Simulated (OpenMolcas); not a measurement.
# B3LYP5/def-TZVP run of CH3BFN (SMILES FB1CN1)

Aim: the electrostatic solvation energy at fixed shape (PCM, dichloroethane) of CH3BFN at B3LYP5/def-TZVP, from 2 runs. 

Program for the calculation: OpenMolcas 26.06.

13 further runs of the same task are left out: 2 that didn't finish, 11 set aside as unsound or not needed.

## (1) The system as given

CH3BFN has 7 atoms, charge 0, and is taken as a singlet. SMILES: `FB1CN1`. The coordinates come from a GFN2-xTB relaxation.

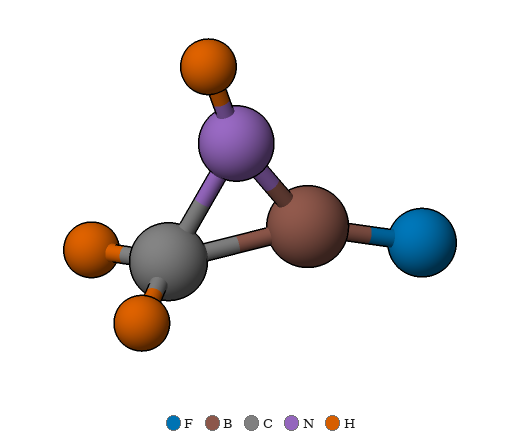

The structure, seen from a chosen angle (fluorine blue, boron brown, carbon grey, nitrogen purple, hydrogen orange).

## (2) Energy and gradient at B3LYP5/def-TZVP

job.input reads:

```
&gateway
  coord
  7
  angstrom
  F       -1.060140      -1.918940       0.542260
  B       -0.444800      -0.802660       0.217590
  C        0.395680       0.469850       0.455770
  N       -0.188460       0.008270      -0.827370
  H        1.480750       0.461370       0.504970
  H       -0.022300       1.389300       0.855990
  H       -0.160720       0.392820      -1.749210
  basis=def-TZVP
  group=NoSym

&seward

&scf
  ksdft=B3LYP5
  prorbitals=1 2

&alaska
```

Started as:

```
export MOLCAS_MEM=1860
pymolcas job.input > job.log
```

The program printed:

```text
--- Start Module: gateway ---
[...]
--- Stop Module: gateway /rc=_RC_ALL_IS_WELL_ ---
[...]
      Basis functions           94
[...]
--- Start Module: scf ---
[...]
       Convergence after  14 Iterations
[...]
::    Total KS-DFT energy                            -219.3602554612
[...]
      Total spin, S                                     0.0000000000
[...]
      Total electronic charge=   30.000000
      Total            charge=   -0.000000
[...]
      Dipole Moment (debye):
      Origin of the operator (angstrom)=   -0.3662   -0.6315    0.1049
                   X=  6.2060E-01               Y=  1.3978E+00               Z= -1.0955E+00           Total=  1.8813E+00
      Quadrupole Moment (debye*angstrom):
[...]
--- Stop Module: scf /rc=_RC_ALL_IS_WELL_ ---
[...]
--- Start Module: alaska ---
[...]
 *              Molecular gradients               *
 **************************************************
  Irreducible representation: a
 ------------------------------------------------------------------------------------------
                              X                       Y                       Z
 ------------------------------------------------------------------------------------------
  F1                1.82191707429524E-03    4.95939818152813E-03   -4.91368552624838E-03
  B2                1.72319384817987E-05   -3.09395602203044E-03    7.48204586382917E-03
  C3               -5.78891014814342E-03   -6.34170727954153E-03   -8.22073190313333E-03
  N4                4.00610854059250E-03    4.10520063264697E-03    6.44045480938615E-03
  H5               -2.88288767721534E-03    1.73514399083080E-03   -2.15926932093785E-03
  H6                1.88859453989032E-03   -1.14669548695767E-03   -3.16365812131658E-03
  H7                9.37945732100265E-04   -2.17384016507838E-04    4.53484419845296E-03
 ------------------------------------------------------------------------------------------
--- Stop Module: alaska /rc=_RC_ALL_IS_WELL_ ---
[...]
```

It took 14 s on 1 thread of Arm Neoverse V2, shared host; peak memory 0.52 GiB.

## (3) Energy and forces at B3LYP5/def-TZVP (PCM dichloroethane)

job.input: that of step 2 with these lines changed.

```diff
@@ -1,3 +1,5 @@
-&gateway
-  coord
+* CH3BFN Kohn-Sham DFT
+
+&GATEWAY
+  COORD
   7
@@ -11,11 +13,19 @@
   H       -0.160720       0.392820      -1.749210
-  basis=def-TZVP
-  group=NoSym
+  BASIS
+  def-TZVP
+  GROUP
+  NoSym
+  RF-INPUT
+  PCM-Model
+  Solvent=dichloroethane
+  End of RF-Input
 
-&seward
+&SEWARD
 
-&scf
-  ksdft=B3LYP5
-  prorbitals=1 2
+&SCF
+  KSDFT
+  B3LYP5
+  PRORBITALS
+  1 2
 
-&alaska
+&ALASKA
```

Started as:

```
export MOLCAS_MEM=1860
pymolcas job.input > job.log
```

The program printed:

```text
--- Start Module: gateway ---
[...]
--- Stop Module: gateway /rc=_RC_ALL_IS_WELL_ ---
[...]
      Basis functions           94
[...]
--- Start Module: scf ---
[...]
       Convergence after  13 Iterations
[...]
::    Total KS-DFT energy                            -219.3676424052
[...]
      Total spin, S                                     0.0000000000
[...]
      Total electronic charge=   30.000000
      Total            charge=   -0.000000
[...]
      Dipole Moment (debye):
      Origin of the operator (angstrom)=   -0.3662   -0.6315    0.1049
                   X=  7.4793E-01               Y=  1.7079E+00               Z= -1.3808E+00           Total=  2.3202E+00
      Quadrupole Moment (debye*angstrom):
[...]
--- Stop Module: scf /rc=_RC_ALL_IS_WELL_ ---
[...]
--- Start Module: alaska ---
[...]
 *              Molecular gradients               *
 **************************************************
  Irreducible representation: a
 ------------------------------------------------------------------------------------------
                              X                       Y                       Z
 ------------------------------------------------------------------------------------------
  F1                4.75619271036631E-03    1.01739826448330E-02   -6.18310387796051E-03
  B2               -4.06027661465698E-03   -1.06267822007640E-02    1.02254618199655E-02
  C3               -5.69677262006518E-03   -5.60505950157264E-03   -9.59874565974683E-03
  N4                6.10556557952720E-03    1.02771667578079E-02   -5.47701135559464E-04
  H5               -5.03661486980622E-03    1.87059653822474E-03   -1.99439473095969E-03
  H6                2.98912280055230E-03   -3.10080915361777E-03   -3.75017957038359E-03
  H7                6.52533065448935E-04   -5.09614462007635E-03    1.32640562535524E-02
 ------------------------------------------------------------------------------------------
--- Stop Module: alaska /rc=_RC_ALL_IS_WELL_ ---
[...]
```

Run time: 17 s. Hardware: 1 thread of Arm Neoverse V2, shared host; peak memory 0.52 GiB.

## (4) Outcome

Level: B3LYP5/def-TZVP.

```
                                        quantity          value
                         gas phase: total energy  -219.36026 Eh
                        gas phase: dipole moment         1.88 D
                          gas phase: HOMO energy       -7.41 eV
                          gas phase: LUMO energy        0.60 eV
                        gas phase: HOMO–LUMO gap        8.01 eV
             gas phase: largest force on an atom     0.611 eV/Å
               PCM, dichloroethane: total energy  -219.36764 Eh
              PCM, dichloroethane: dipole moment         2.32 D
                PCM, dichloroethane: HOMO energy       -7.11 eV
                PCM, dichloroethane: LUMO energy        0.80 eV
              PCM, dichloroethane: HOMO–LUMO gap        7.91 eV
   PCM, dichloroethane: largest force on an atom     0.787 eV/Å
energy change from gas to solvent at fixed shape      -0.201 eV
```

The solvent model (PCM, dichloroethane) lowers the energy by 0.20 eV (−4.6 kcal/mol) at the same shape. It holds the electrostatic part alone, without cavity or dispersion terms. The largest force (PCM, dichloroethane) is 0.79 eV/Å: the shape isn't a stationary point for this species at this level. The largest force (gas phase) is 0.61 eV/Å: the shape isn't a stationary point for this species at this level.
